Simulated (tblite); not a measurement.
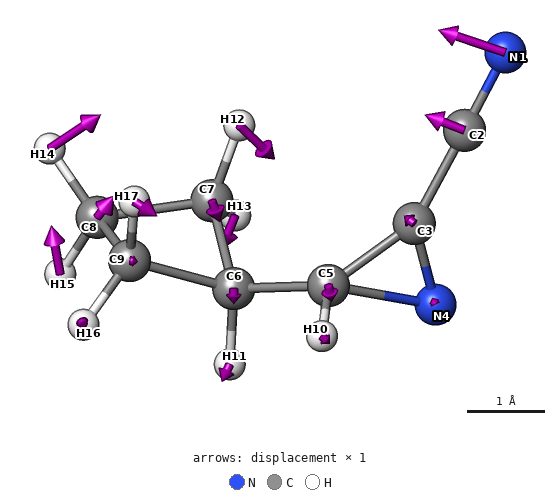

A relaxation of C7H8N2. The starting structure is drawn; purple arrows show the displacements, at their true length. The two geometries are superimposed by the best rigid fit.

Style: ball-and-stick. Shown at a tilt.

All numbers below come from tblite, GFN2-xTB geometry optimisation, gas phase. 

**Describe the change and its energy.**

After 114 geometry steps the energy has fallen by 53.3 kJ/mol. The atom that moves furthest after the best rigid fit is N1 (0.94 Å). Largest moves by element: N 0.94 Å, H 0.87 Å, C 0.57 Å. Near-neighbour distances that change, for instance: N4–C5 1.638 → 1.478 Å, C3–C5 1.393 → 1.470 Å, C2–C3 1.393 → 1.376 Å, C6–C7 1.556 → 1.539 Å. Bond angles that change, for instance: C2–C3–N4 134.0° → 148.2°, N4–C3–C5 76.1° → 64.9°, C3–N4–C5 55.6° → 64.3°.
